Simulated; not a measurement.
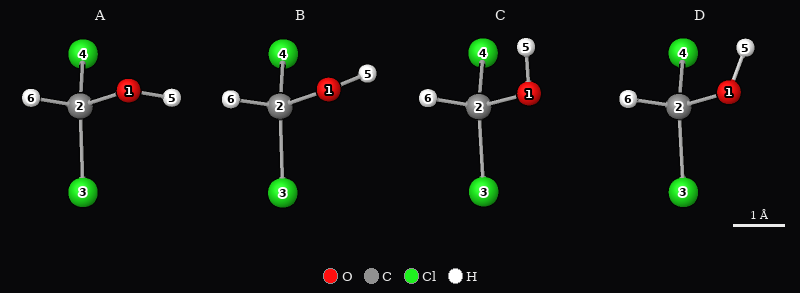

4 geometries from a converged minimum-energy path of CH₂Cl₂O, shuffled. Style: ball-and-stick. Shown at a tilt.

The calculation used RKS PBE0/def2-SVP. Run with 7 movable images; climbing image; force threshold 0.03 eV/Å; iteration limit 60; starting path through a guess of the saddle point.

Q: Which frame is the top of the path?

A: D. In order along the path, whose images run from 0 to 8: A (image 0, 0.0 kJ/mol), B (image 2, +5.4 kJ/mol), D (image 5, +17.3 kJ/mol), C (image 8, +15.7 kJ/mol). The motion is a rotation about the O1–C2 bond by about 120°. No bond forms or breaks between the ends. Bond angles that change up to the highest image, for instance: O1–C2–H6 109.0° → 113.8°, O1–C2–Cl3 112.5° → 109.5°.

Wall times: PBE0/def2-SVP vibrational analysis, 55 s; PBE0/def2-SVP path search (6 atoms), 1.9 min. They ran on one thread of Arm Neoverse V1. Each time covers all that its run computed. The hosts were shared, so the times are rough. The program was a development build.
